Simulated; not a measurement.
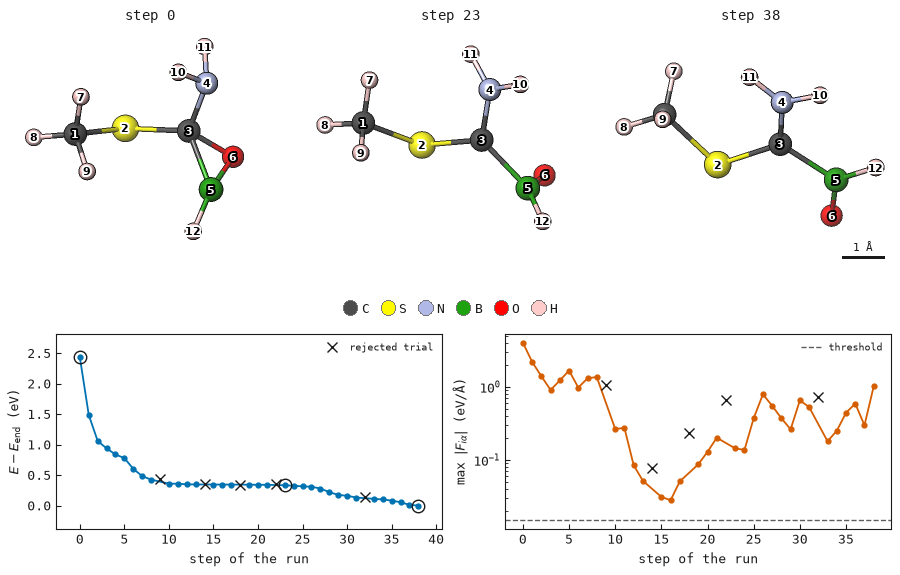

Frames of a relaxation of C2H6BNOS, marked on the history of the run. Style: ball-and-stick. Shown face on.

The run was meant to prepare an end point of a later path (torsion) calculation, from a guessed geometry; whether the relaxed structure still is that end point isn't judged here.

Method: RKS r2SCAN/6-31G. Set-up: no spin polarisation; force threshold 0.015 eV/Å; at most 40 steps.

### Describe the path.

The relaxation stopped without meeting its thresholds, so the last structure isn't shown to be converged. Over 33 accepted moves (38 points after the start) the energy falls by 2.430 eV. The largest force component goes from 4 to 1 eV/Å. The line search rejected the trial steps at points 9, 14, 18, 22, 32 of the run, counted from 0. The largest move after the best rigid fit is that of H12, 2.51 Å. Largest moves by element: H 2.51 Å, O 1.47 Å, S 1.01 Å, B 0.91 Å, N 0.85 Å, C 0.57 Å. Near-neighbour distances that change, for instance: C3–O6 1.372 → 2.519 Å, B5–O6 1.511 → 1.319 Å, N4–H11 1.131 → 1.014 Å, C3–N4 1.441 → 1.328 Å. Bonds break, among them: C3–O6 (1.37 → 2.52 Å). Among the angles between lasting bonds that change: C3–B5–O6 52.4° → 117.1°, C3–B5–H12 139.5° → 110.8°, C3–N4–H11 104.7° → 125.5°. Among other motions, torsion angles change about S2–C3 by about 85°. The run took 8.4 min on 1 thread of Arm Neoverse N1, with other jobs on the host, peak memory 0.22 GiB. From step 0 to 23: H12 moves most (1.20 Å), energy −2.097 eV. From step 23 to 38: H12 moves most (1.50 Å), energy −0.333 eV.

```json
{"step": "0", "E − E(0), eV": "0.0000", "largest force component, eV/Å": "4.0273", "note": ""}
{"step": "1", "E − E(0), eV": "-0.9439", "largest force component, eV/Å": "2.2006", "note": ""}
{"step": "2", "E − E(0), eV": "-1.3691", "largest force component, eV/Å": "1.3993", "note": ""}
{"step": "3", "E − E(0), eV": "-1.4921", "largest force component, eV/Å": "0.9097", "note": ""}
{"step": "4", "E − E(0), eV": "-1.5911", "largest force component, eV/Å": "1.2248", "note": ""}
{"step": "5", "E − E(0), eV": "-1.6509", "largest force component, eV/Å": "1.6729", "note": ""}
{"step": "6", "E − E(0), eV": "-1.8280", "largest force component, eV/Å": "0.9813", "note": ""}
{"step": "7", "E − E(0), eV": "-1.9462", "largest force component, eV/Å": "1.3096", "note": ""}
{"step": "8", "E − E(0), eV": "-2.0037", "largest force component, eV/Å": "1.3667", "note": ""}
{"step": "9", "E − E(0), eV": "-1.9926", "largest force component, eV/Å": "1.0523", "note": "rejected"}
{"step": "10", "E − E(0), eV": "-2.0698", "largest force component, eV/Å": "0.2668", "note": ""}
{"step": "11", "E − E(0), eV": "-2.0710", "largest force component, eV/Å": "0.2749", "note": ""}
{"step": "13", "E − E(0), eV": "-2.0832", "largest force component, eV/Å": "0.0521", "note": ""}
{"step": "14", "E − E(0), eV": "-2.0830", "largest force component, eV/Å": "0.0777", "note": "rejected"}
{"step": "16", "E − E(0), eV": "-2.0846", "largest force component, eV/Å": "0.0283", "note": ""}
{"step": "17", "E − E(0), eV": "-2.0852", "largest force component, eV/Å": "0.0513", "note": ""}
{"step": "19", "E − E(0), eV": "-2.0870", "largest force component, eV/Å": "0.0876", "note": ""}
{"step": "20", "E − E(0), eV": "-2.0885", "largest force component, eV/Å": "0.1300", "note": ""}
{"step": "22", "E − E(0), eV": "-2.0726", "largest force component, eV/Å": "0.6582", "note": "rejected"}
{"step": "23", "E − E(0), eV": "-2.0968", "largest force component, eV/Å": "0.1445", "note": ""}
{"step": "25", "E − E(0), eV": "-2.1145", "largest force component, eV/Å": "0.3733", "note": ""}
{"step": "26", "E − E(0), eV": "-2.1199", "largest force component, eV/Å": "0.7936", "note": ""}
{"step": "28", "E − E(0), eV": "-2.2085", "largest force component, eV/Å": "0.3738", "note": ""}
{"step": "29", "E − E(0), eV": "-2.2548", "largest force component, eV/Å": "0.2635", "note": ""}
{"step": "31", "E − E(0), eV": "-2.2973", "largest force component, eV/Å": "0.5317", "note": ""}
{"step": "32", "E − E(0), eV": "-2.2899", "largest force component, eV/Å": "0.7359", "note": "rejected"}
{"step": "34", "E − E(0), eV": "-2.3292", "largest force component, eV/Å": "0.2517", "note": ""}
{"step": "35", "E − E(0), eV": "-2.3478", "largest force component, eV/Å": "0.4435", "note": ""}
{"step": "37", "E − E(0), eV": "-2.4176", "largest force component, eV/Å": "0.2994", "note": ""}
{"step": "38", "E − E(0), eV": "-2.4301", "largest force component, eV/Å": "1.0194", "note": ""}
```

Limits of the set-up: the basis has no polarisation functions, which atoms past neon need.
